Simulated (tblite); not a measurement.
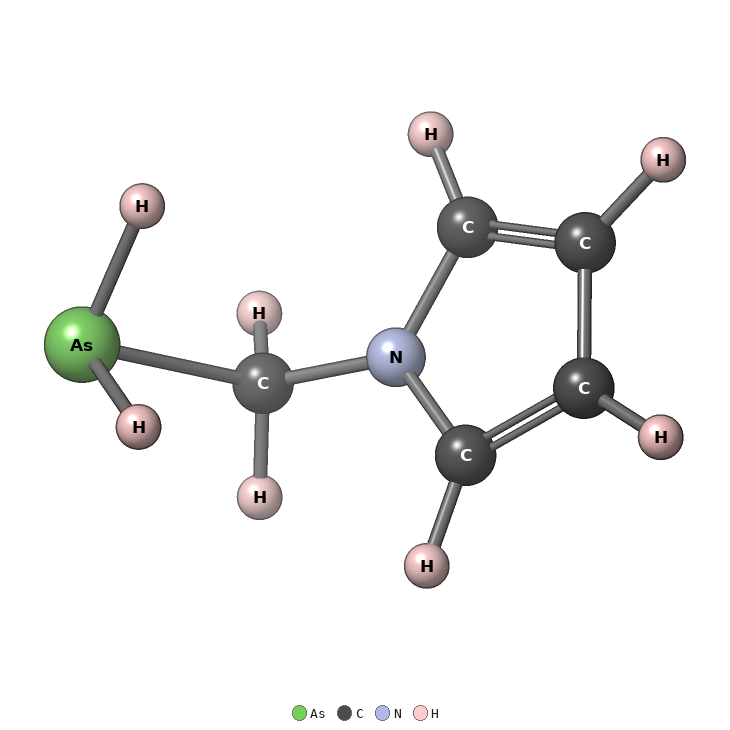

Orthographic view. Atoms fade into the background with distance from the viewer. Computed geometry: GFN2-xTB optimisation. A GFN2-xTB frequency run at this geometry shows a minimum.

Write the InChI string.

Answer. InChI=1S/C5H8AsN/c6-5-7-3-1-2-4-7/h1-4H,5-6H2

The GFN2-xTB harmonic vibrations run behind this (15 atoms in its input) took 0.69 s of wall time on one thread of Arm Neoverse N1, with a peak memory of 0.18 GiB. The host was shared with other jobs.
